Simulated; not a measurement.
# Two runs on C2H5GeN

System: C2H5GeN.
Method of run A: RKS SPW92/def2-TZVPP.

The geometry comes from this level: PBE0-D4/def2-TZVP. Text and figures count atoms from 1; the logs count them from 0 in places.

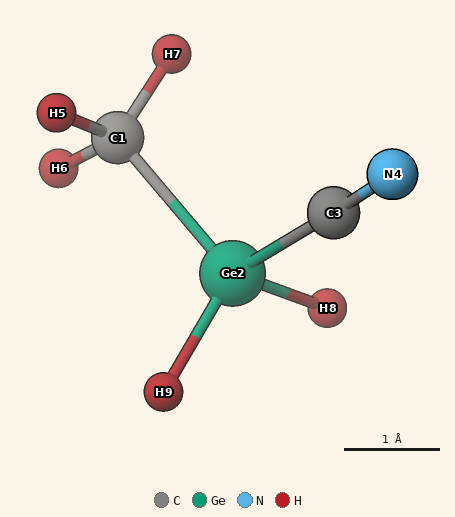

Fig. 1: The input geometry (ball-and-stick view, seen at a tilt; atoms are numbered from 1 in the order of the input). Sticks mark near contacts. Bond lengths as drawn: C–Ge 1.93 to 1.94 Å, C–H 1.09 Å, C–N 1.15 Å and Ge–H 1.53 Å.

### Input, run A
```yaml
crystal:
  periodic: [false, false, false]
  atoms:
    - {symbol: C, position_ang: [-0.667480, 0.845754, -0.737579]}
    - {symbol: Ge, position_ang: [-0.133012, -0.346059, 0.698530]}
    - {symbol: C, position_ang: [1.588799, -1.087073, 0.230322]}
    - {symbol: N, position_ang: [2.614746, -1.513668, -0.072881]}
    - {symbol: H, position_ang: [0.066875, 1.642677, -0.853104]}
    - {symbol: H, position_ang: [-1.637993, 1.287174, -0.508547]}
    - {symbol: H, position_ang: [-0.741010, 0.292027, -1.673361]}
    - {symbol: H, position_ang: [-1.073610, -1.544371, 0.865442]}
    - {symbol: H, position_ang: [0.071185, 0.377238, 2.034078]}
basis:
  gaussian: {orbitals: def2-TZVPP}
hamiltonian: {xc: lda}
output: {orbitals: {seedname: orbitals}}
```

Hardware: 2 CPU threads, shared host.

### Output (run A)
```
Functional definition: SPW92
  exchange = slater_x
  correlation = pw_c
1168 factors; their error is unknown
mean field evaluation 1: about -60031.9558 eV, gradient 8.5e1 eV
mean field evaluation 2: about -59994.7573 eV, gradient 1.4e2 eV
mean field evaluation 4: about -60045.6071 eV, gradient 1.6e1 eV
mean field evaluation 8: about -60046.1417 eV, gradient 1.2e-1 eV
mean field evaluation 16: about -60046.1213 eV, gradient 2.5e-4 eV
mean field -60046.12127225 eV, -2206.6542560325 hartree, gradient 4.2e-5 eV, S^2 0.000000; 0 other end points of the search recorded, 0 dependent functions left out
reference -60046.12130870 eV, -2206.6542573718 hartree; 28, 28 occupied and 183, 183 virtual orbitals, 1168 factors
Total energy: -60046.12130870 eV, -2206.6542573718 hartree
```

The input of run B differs as follows (lines with − go, lines with + come):
```diff
-hamiltonian: {xc: lda}
+hamiltonian: {xc: {name: B97M-V}}
```

What does this change do to the results?

The total energies belong to different methods, so their difference says nothing on which is more stable or more accurate. The HOMO goes from −8.23 to −8.36 eV. The LUMO goes from −1.37 to −0.94 eV.

### Output (run B)
```
Functional definition: B97M-V
  parameter cx00 = 1.000
  parameter cx01 = 1.308
  parameter cx02 = 1.901
  parameter cx10 = 0.416
  parameter cx11 = 3.070
  parameter css00 = 1.000
  parameter css02 = -1.855
  parameter css10 = -5.668
  parameter css32 = -20.497
  parameter css42 = -20.364
  parameter cos00 = 1.000
  parameter cos01 = 1.573
  parameter cos03 = -6.298
  parameter cos10 = 2.535
  parameter cos32 = -6.427
  parameter b = 6.0
  parameter c = 0.01
  gx(w, u) = cx00 + cx01*u + cx02*u^2 + (cx10 + cx11*u)*w
  gss(w, u) = css00 + css02*u^2 + css10*w + (css32*w^3 + css42*w^4)*u^2
  gos(w, u) = cos00 + cos01*u + cos03*u^3 + cos10*w + cos32*w^3*u^2
  exchange = spin_sum(e_x_unif_s*gx(b97_w, b97_u_x))
  correlation = spin_sum(e_c_pw_mod_same_spin*gss(b97_w, b97_u_same))
      + integral(e_c_pw_mod_opposite_spin*gos(b97_w_opposite, b97_u_opposite)) + vv10(b, c)
1168 factors; their error is unknown
mean field evaluation 1: about -60144.1481 eV, gradient 6.8e1 eV
mean field evaluation 2: about -60124.7372 eV, gradient 1.1e2 eV
mean field evaluation 4: about -60153.9851 eV, gradient 8.1e0 eV
mean field evaluation 8: about -60154.1321 eV, gradient 2.1e-1 eV
mean field evaluation 16: about -60154.1096 eV, gradient 9.7e-4 eV
mean field -60154.10958215 eV, -2210.6227532241 hartree, gradient 1.8e-5 eV, S^2 0.000000; 0 other end points of the search recorded, 0 dependent functions left out
reference -60154.10963929 eV, -2210.6227553238 hartree; 28, 28 occupied and 183, 183 virtual orbitals, 1168 factors
Total energy: -60154.10963929 eV, -2210.6227553238 hartree
```

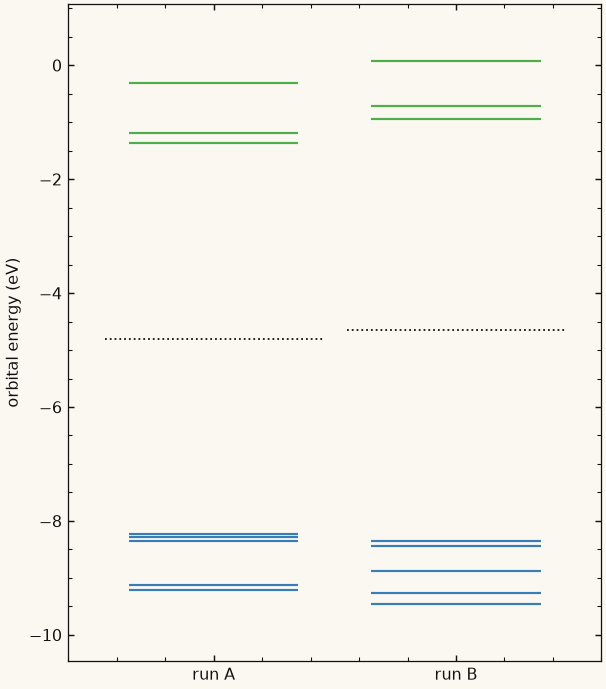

Fig. 2: The five highest filled and three lowest empty orbital energies of the two runs; the dotted lines part filled from empty levels. The HOMO–LUMO gap is 6.86 eV in run A and 7.42 eV in run B.

### The two runs side by side

```csv
quantity,run A,run B
outcome,converged,converged
total energy (hartree),−2206.654257,−2210.622755
HOMO (eV),−8.23,−8.36
LUMO (eV),−1.37,−0.94
basis functions,211,211
wall time (shared host),1.9 s,8 s
```
